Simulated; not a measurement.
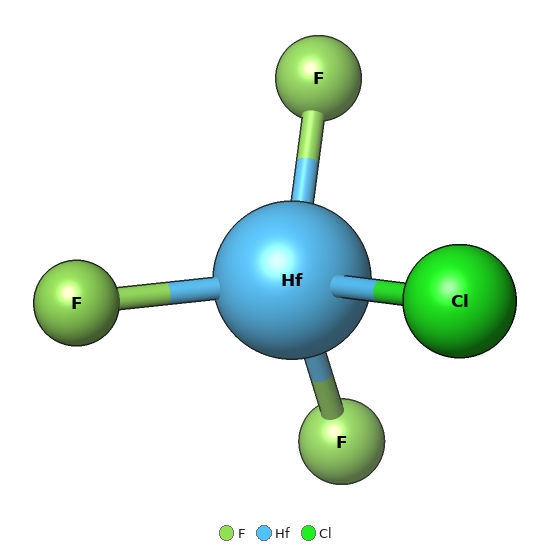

The species is neutral and a spin singlet. The computed structure is the end point of a PBE-D4/def2-SVP optimisation. No frequency run is at hand to confirm it as a minimum. Level of theory: RKS PBE-D4/def2-SVP, core potentials on Hf.

Predict the main results.

The species is HfClF₃ (`[F][Hf]([F])([F])[Cl]`).
- dipole moment: 0.12 D

Timing: a run of the calculation behind this (5 atoms in its input) took 5.5 s of wall time on 4 threads of Arm Neoverse V2. The host was shared with other jobs. The program was a development build.
